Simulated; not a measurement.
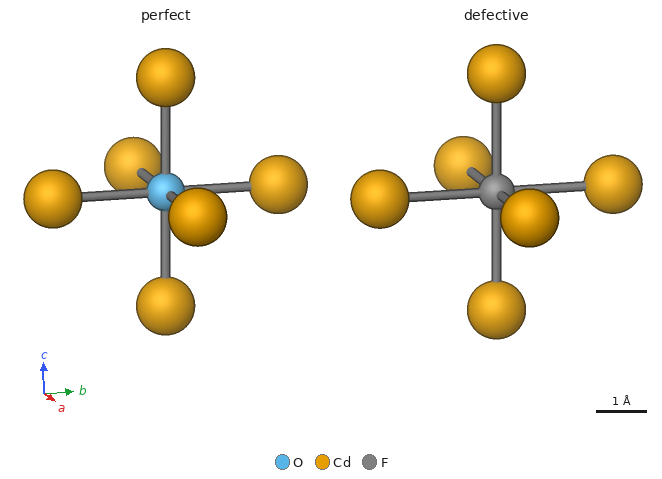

Left: perfect CdO. Right: the same region with one point defect, after relaxing the atoms in a supercell of 64 sites. Style: ball-and-stick. Shown: the atoms within 3.3 Å of one point, slightly off an axis.

Theory: DFT, PBEsol, PAW, plane waves. Settings: plane-wave cutoff 420 eV; k-point mesh 1 × 1 × 1; mesh shifted by (0.25, 0.25, 0.25); collinear spin. Fermi-Dirac smearing of 0.01 eV. The axes drawn are those of the host's conventional cell.

Which defect is it?

An oxygen atom is replaced by fluorine.

The charge state of the cell is 0.

How does the lattice respond?

In the host the O atom has 6 Cd at 2.35 Å; the F atom ends with 6 Cd at 2.43 Å. Of the host's atoms, a cadmium atom moves furthest from its site, by 0.08 Å. The cell ends without a net magnetic moment.

The PBEsol relaxation behind this (64 atoms in its input) took 7.6 s of wall time on one NVIDIA GB300 GPU, with 8 threads of Arm Neoverse V2. The machine was shared, so the time is rough. The program was a development build.
